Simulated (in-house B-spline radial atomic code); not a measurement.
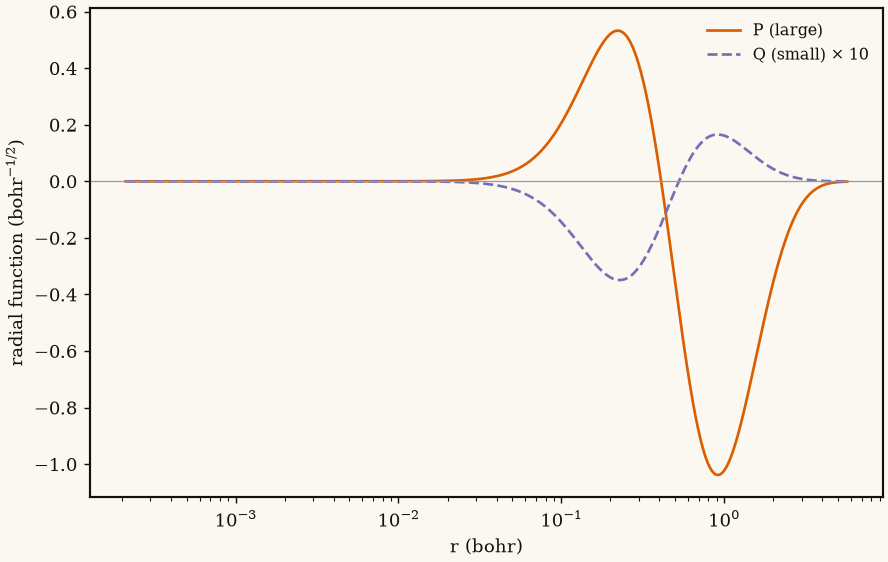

Am⁵⁺ (Z = 95, 90 electrons); electrons: [Kr] 4d10 4f14 5s1 5p6 5d10 5f5 6s2 6p6 (open shells shared over both j by 2j + 1). All numbers are computed, not measured: Dirac-Hartree-Fock, average of configuration, Fermi nucleus, basis-set limit (an in-house B-spline radial code).

The plot shows the large and small radial components of one occupied spinor.

**Which spinor (n, l, j) is it?**

It is 5f7/2. The spinor has κ = −4: the large component has l = 3 and 1 radial node (r = 0.410 bohr), the small one has l = 4. The small component carries 0.046 % of the norm; ⟨r⟩ = 1.11 bohr and the eigenvalue is −70.4 eV. The nodes of P give n − l − 1 and its extent picks the shell; Q has as many nodes as P for κ < 0 and one more for κ > 0.

Time and hardware: the run behind this took 1.9 s of wall time on one thread (processor not recorded).
